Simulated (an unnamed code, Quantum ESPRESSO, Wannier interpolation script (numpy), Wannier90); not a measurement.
# free-standing triangular Cr monolayer, spacing 3.072 A: intrinsic Hall effects, part 3 of 3

How large a transverse current does the Berry curvature of free-standing triangular Cr monolayer, spacing 3.072 A drive, and how does it follow the filling?

Quantum ESPRESSO and Wannier90; PBEsol, plane waves, spinors with spin–orbit coupling; Wannier interpolation.

So far. Step 2 (The state with spin–orbit coupling): The run ends ferromagnetic, in the typed pattern.

### Step 9. Interpolation on dense meshes

Level of this step: Wannier interpolation of PBEsol plane-wave DFT on spinors with spin-orbit coupling, PseudoDojo norm-conserving fully relativistic potentials; rigid bands, intrinsic parts; majority spin along the axis (Wannier interpolation script (numpy)).

Now the model is summed over the zone. Several meshes show the convergence; the finer ones use the symmetry of the state to skip equivalent points.

A script takes Wannier90's subspace and gauge as they are, with no iterations of its own, and reads the exact spin matrices. Pairs of states closer than 0.02 eV are damped in the spin and orbital sums (the key broadening serves the optics alone). Meshes are rounded to multiples of the Wannier mesh, and the results are averaged over the point group, which imposes its zeros and equalities. The key l_leaves_out drops the listed p shells from the orbital operator. The cell holds 14.0 Å along the normal, vacuum included. Logs give S/cm of that cell; tables and results give the sheet's conductance, and components with a current or field along the normal have no meaning. The axis is that of the majority spin, which the programs print as a positive magnetization.

Input file berry.in:

```
seed = w
model = wannier90
reduce_mesh = true
fermi_energy = -1.51523
temperature = 300
threads = 2
electrons = 6
moments = 0.000 0.000 4.257
meshes = 60 60 1  130 130 1  195 195 1
outer_window = -6.49 24.64
frozen_window = -6.49 1.48
l_leaves_out = 2  # p shells of the metals
broadening = 0.1
plane = -0.5 -0.5 -0.0  1 0 0  0 1 0
plane_points = 61
node_window = 0.2
node_mesh = 14
```

Command:

```sh
python berry.py berry.in
```

The program printed:

```text
Wannier interpolation of Berry-phase quantities

 bands 81, functions 18, k-points 25 (5 5 1), neighbours 8
 states in the outer window: 69 to 78; frozen: 9 to 12
 subspace: Omega_I = 17.0869 A^2 [...]; least singular value of the projections 2.51e-01; [...]; share on the trial orbitals 0.9749
 total spread 29.1998 A^2
   n      centre (A)                     spread (A^2)
   1    0.0000    0.0000    7.0000     2.2603
   2    0.0000    0.0000    7.0000     2.4247
   3    0.0000    0.0000    7.0000     3.0558
   4    0.0000    0.0000    7.0000     2.9067
   5    0.0000    0.0000    7.0000     2.4394
   6    0.0000    0.0000    7.0000     2.6023
[...]
sums are averaged over 24 operations of the point group (12 with time reversal)
 Fermi level of the model for 6 electrons at 300 K: -1.4500 eV (+65 meV from the typed one)
 model ready after 1 s

 anomalous Hall conductivity at the Fermi level (S/cm)
   mesh            T = 0: yz          zx          xy    |  T: yz          zx          xy       seconds   points summed
   60   60    1          0.0         0.0      -169.3  |         0.0         0.0      -176.9       0.9      3600
  130  130    1          0.0         0.0      -886.5  |         0.0         0.0      -408.3       0.5      1750
  195  195    1          0.0         0.0      -561.1  |         0.0         0.0      -348.7       0.9      3675
 mesh 60 60 1: spin Hall z:xy x:yz y:zx      86.4       0.5       0.7; orbital     245.2     -93.2      54.0; Nernst   0.000   0.000  -0.028
 mesh 130 130 1: spin Hall z:xy x:yz y:zx     176.7       0.5       0.8; orbital     259.1     -93.2      59.3; Nernst   0.000   0.000  -0.328
 mesh 195 195 1: spin Hall z:xy x:yz y:zx     156.6       0.5       0.8; orbital     244.5     -93.2      53.3; Nernst   0.000   0.000   0.241
 largest part removed by the averaging on the shifted mesh 60 60 1 (noise of model and mesh): ahc 0, shc 0, ohc 8

 at the Fermi level, T = 300 K: states below 6.000, density of states 0.843 /eV a cell
 anomalous Nernst conductivity yz zx xy (A/(m K)):     0.000     0.000     0.241
 plasma energies xx yy zz (eV):    2.902    2.902    0.000
 spin moment of the model (muB):    0.000    0.000    4.908
 orbital moment about the atoms (muB):   0.0000   0.0000  -0.0173
 spin Hall conductivity ((hbar/e) S/cm); rows current, columns field
   x         0.0        0.0        0.0
             0.0        0.0        0.5
             0.0       -0.8        0.0
   y         0.0        0.0       -0.5
             0.0        0.0        0.0
             0.8        0.0        0.0
   z         0.0      156.6        0.0
          -156.6        0.0        0.0
             0.0        0.0        0.0
 orbital (atom-centred) Hall conductivity ((hbar/e) S/cm); rows current, columns field
   x         0.0        0.0        0.0
             0.0        0.0      -93.2
             0.0      -53.3        0.0
   y         0.0        0.0       93.2
             0.0        0.0        0.0
            53.3        0.0        0.0
   z         0.0      244.5        0.0
          -244.5        0.0        0.0
             0.0        0.0        0.0
[...]
curvature map on 61 x 61 points: largest |Omega| x y z (A^2)        0.0        0.0    23462.9

 touching points of neighbouring bands within 0.2 eV: 4 found (0 s; the search isn't exhaustive)
    k (fractional)              lower band  E-EF (eV)  Chern number
   0.4118  -0.3851   0.0000        6      -0.008 line or unresolved
  -0.3851   0.4118   0.0000        6      -0.008 line or unresolved
  -0.4148   0.0287   0.0000        6       0.009 line or unresolved
   0.0287  -0.4147   0.0000        6       0.009 line or unresolved

 done after 4 s
```

The job ended after 4.2 s (2 threads of Arm Neoverse V2, shared host; peak memory 0.15 GiB).

Counting electrons on the dense mesh moves the Fermi energy by +65 meV from the typed one; the mesh and smearing of the self-consistent run and the miss of the model all enter. All sums of the script use the moved value.

The model follows the run's bands within 1.5 eV of the Fermi energy to 45 meV r.m.s. and 249 meV at worst, inside the 50 and 400 meV that were set as limits.

On the meshes from coarse to fine the Hall conductance at 300 K reads -0.639, -1.476 and -1.260 e²/h. The last step changes it by about 17 %, so the sum is not converged.

On the meshes from coarse to fine the spin Hall component z:xy at 300 K reads 0.312, 0.639 and 0.566 (hbar/e) e²/h. The last step changes it by about 13 %, so the sum is not converged.

T = 300 K, mesh [195, 195, 1]. Anomalous Hall conductivity, xy against shift of the Fermi energy, zero at the neutral filling:

```
shift of the Fermi energy (eV)  anomalous Hall conductivity, xy (e²/h)
                         -1.50                                   0.047
                         -1.25                                    1.32
                         -1.00                                   0.155
                         -0.75                                   0.098
                         -0.50                                  -0.323
                         -0.25                                  -0.173
                          0.00                                   -1.26
                          0.25                                  -0.165
                          0.50                                  -0.068
                          0.75                                  -0.033
                          1.00                                  -0.036
                          1.25                                  -0.354
                          1.50                                  -0.024
```

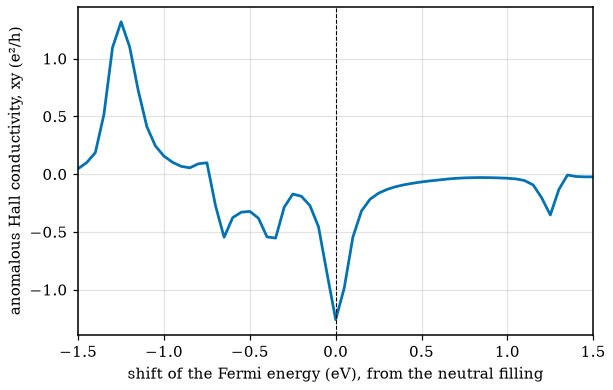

Anomalous Hall conductivity, xy, plotted against shift of the Fermi energy.

T = 300 K, mesh [195, 195, 1]. Table of spin Hall conductivity, z:xy by shift of the Fermi energy, zero at the neutral filling:

```
shift of the Fermi energy (eV)  spin Hall conductivity, z:xy ((hbar/e) e²/h)
                         -1.50                                        -0.029
                         -1.25                                        -0.592
                         -1.00                                        -0.076
                         -0.75                                        -0.027
                         -0.50                                         0.096
                         -0.25                                         0.082
                          0.00                                         0.566
                          0.25                                         0.079
                          0.50                                          0.03
                          0.75                                         0.009
                          1.00                                        -0.001
                          1.25                                        -0.106
                          1.50                                         0.001
```

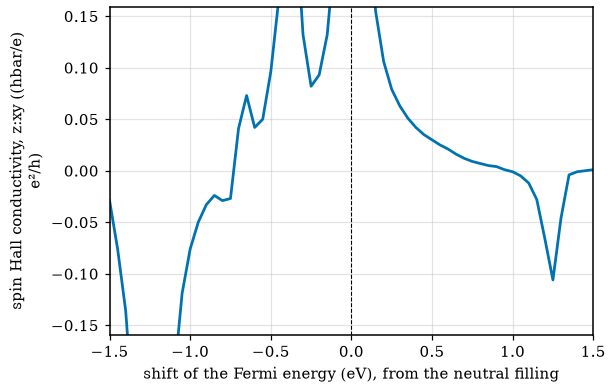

Spin Hall conductivity, z:xy against shift of the Fermi energy. Below 1 eV the curve runs off the scale.

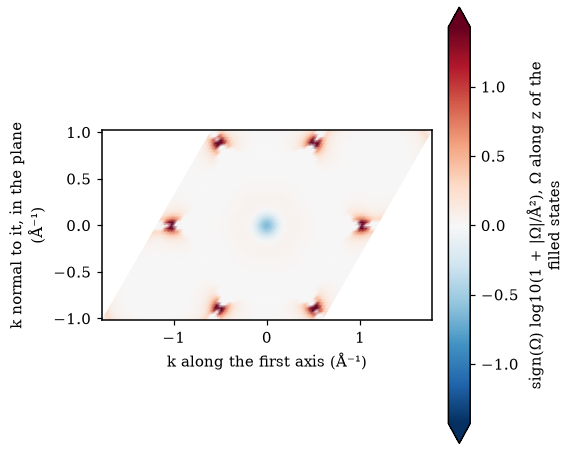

Sign(Ω) log10(1 + |Ω|/Å²), Ω along z of the filled states over k along [1.0, 0.0, 0.0] and k along [0.0, 1.0, 0.0].

### Step 10. Spin Hall conductivity by postw90

postw90 gives one component by its own formula, as a check of size and sign.

Input file w.win:

```
(the same file with)
berry = true
berry_task = shc
shc_method = qiao
berry_kmesh = 60 60 1
shc_alpha = 1
shc_beta = 2
shc_gamma = 3
kubo_adpt_smr = false
kubo_smr_fixed_en_width = 0.05
fermi_energy_min = -2.5152
fermi_energy_max = -0.5152
fermi_energy_step = 0.1
```

Command:

```sh
OMP_NUM_THREADS=1 mpirun -n 2 postw90.x w > shc.out
```

The program printed:

```text
[excerpt: banners, tables of k-points and intermediate centres left out]
                                    SYSTEM
                                    ------
                              Lattice Vectors (Ang)
                    a_1     3.072000   0.000000   0.000000
                    a_2    -1.536000   2.660430   0.000000
                    a_3     0.000000   0.000000  14.000000
                   Unit Cell Volume:     114.41977  (Ang^3)
                        Reciprocal-Space Vectors (Ang^-1)
                    b_1     2.045308   1.180859  -0.000000
                    b_2     0.000000   2.361718   0.000000
                    b_3     0.000000  -0.000000   0.448799
 *----------------------------------------------------------------------------*
 |   Site       Fractional Coordinate          Cartesian Coordinate (Ang)     |
 +----------------------------------------------------------------------------+
 | cr   1   0.00000   0.00000   0.50000   |    0.00000   0.00000   7.00000    |
 *----------------------------------------------------------------------------*
 *-------------------------------- POSTW90 -----------------------------------*
 |  Number of Wannier Functions               :                18             |
 |  Number of electrons per state             :                 1             |
 |  Scissor shift applied to conduction bands :             0.000             |
 |  Number of valence bands                   :       not defined             |
 |  Fermi energy     :      21 steps from   -2.515 to   -0.515 eV             |
 |  Output verbosity (1=low, 5=high)          :                 1             |
 |  Timing Level (1=low, 5=high)              :                 1             |
 |  Optimisation (0=memory, 3=speed)          :                 3             |
[... cut ...]
 | Completeness relation is fully satisfied [Eq. (B1), PRB 56, 12847 (1997)]  |
 +----------------------------------------------------------------------------+
 |                  b_k Vectors (Ang^-1) and Weights (Ang^2)                  |
 |                  ----------------------------------------                  |
 |            No.         b_k(x)      b_k(y)      b_k(z)        w_b           |
 |            ---        --------------------------------     --------        |
 +----------------------------------------------------------------------------+
 |                           b_k Directions (Ang^-1)                          |
 |                           -----------------------                          |
 |            No.           x           y           z                         |
 |            ---        --------------------------------                     |
 +----------------------------------------------------------------------------+
 Reading restart information from file w.chk :
 written on   at 19:44:10 ... done
 Reading overlaps from w.mmn in get_AA_R
 Computed and read Wannier centres different. This can happen for guiding_centres=T
 Reading spin matrices from w.spn in get_SS_R : Created
 Reading spin matrices from w.spn in get_SHC_R : Created
 Reading overlaps from w.mmn in get_SHC_R
 Properties calculated in module  b e r r y
   * Spin Hall Conductivity
     Qiao's SHC (Phys.Rev.B 98.214402)
     Fermi energy scan
 Calculation started
 Interpolation grid: 60 60 1
 Using fixed smearing
       fixed smearing width    0.050 eV
 Output data files related to Spin Hall conductivity:
   * w-shc-fermiscan.dat
 All done: postw90 exiting
```

Hardware: 2 MPI ranks.

T = 0 K, mesh [60, 60, 1]. Table of spin Hall conductivity, z:xy by shift of the Fermi energy, zero at the Fermi energy typed for the model:

```
shift of the Fermi energy (eV)  spin Hall conductivity, z:xy ((hbar/e) e²/h)
                        -1.000                                        -0.124
                        -0.900                                         -0.05
                        -0.800                                        -0.018
                        -0.700                                        -0.087
                        -0.600                                           0.1
                        -0.500                                         0.042
                        -0.400                                         0.115
                        -0.300                                         0.296
                        -0.200                                         0.049
                        -0.100                                         0.126
                         0.000                                         0.124
                         0.100                                         0.154
                         0.200                                         0.122
                         0.300                                         0.087
                         0.400                                         0.048
                         0.500                                         0.032
                         0.600                                         0.023
                         0.700                                         0.013
                         0.800                                         0.005
                         0.900                                         0.002
                         1.000                                        -0.002
```

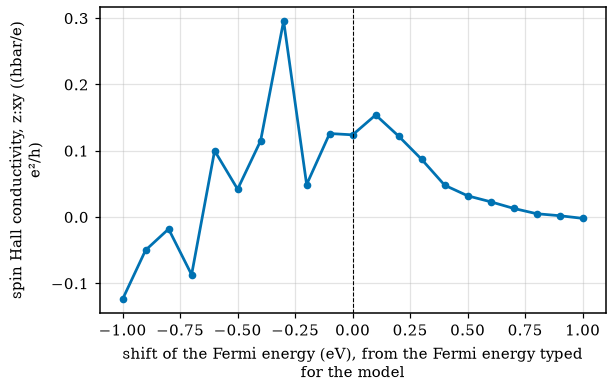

Spin Hall conductivity, z:xy against shift of the Fermi energy.

The scan is centred on the Fermi energy typed for the model. At zero temperature and on this coarse mesh it is a rough check: at zero shift it gives 0.124 against 0.566 from the script's dense sum, whose Fermi energy is moved by +65 meV.

### Step 11. What came out

```json
{"state": "ferromagnetic", "anomalous Hall conductivity at 300 K, σ_xy": "-1.26 e²/h", "anomalous Nernst conductivity at 300 K": "0.34 nA/K, in doubt", "spin Hall conductivity z:xy (spin:current,field) at 300 K": "0.566 (hbar/e) e²/h", "Wannier functions": "18, miss along the path 45 meV r.m.s. near the Fermi energy"}
```

**Reading.** At 300 K the intrinsic Hall conductivity of the sheet is -1.26 e²/h (in doubt, see below). The spin Hall conductivity z:xy is 0.566 (hbar/e) e²/h. In doubt: the Hall value (not converged in the mesh), the Nernst value (not converged in the mesh) and the spin Hall value (not converged in the mesh). A shift of the Fermi energy by ±0.1 eV moves the largest component between -1.26 and -0.457 e²/h, so doping, disorder or another functional can change it much. The curvature is concentrated in small spots (up to 23460 Å² on the map), which is why the sums need dense meshes. In the results only the spin Hall component with the spin along the moments is given; where spin–orbit splittings are small, it also hangs on the damping of close pairs (0.02 eV here). Only the intrinsic part is computed; wherever there are carriers, scattering adds side-jump and skew parts of either sign. The typed magnetic state was kept; it was not shown to be the lowest, and a real sample may order otherwise. The atoms were not relaxed.

[Logs and program files are shortened in this print: banners, set-up blocks, solver, clock and traceback lines can be left out without a mark of their own.]

[Logs are printed without paths, hosts, clocks, repeated set-up lines and the standing remarks that a program may print on its own settings, such as how far it seeks lower states.]

[Hosts, paths, dates, database ids (printed as entryN), source tags and the programs' standing remarks are cut or masked in the printed files.]

[Where a cell is said to come from a database of computed structures, the database is the Materials Project.]

[Lattice constants of own cells that a recipe calls measured were typed without a cited source.]

[This study's Quantum ESPRESSO runs used version 7.5.]
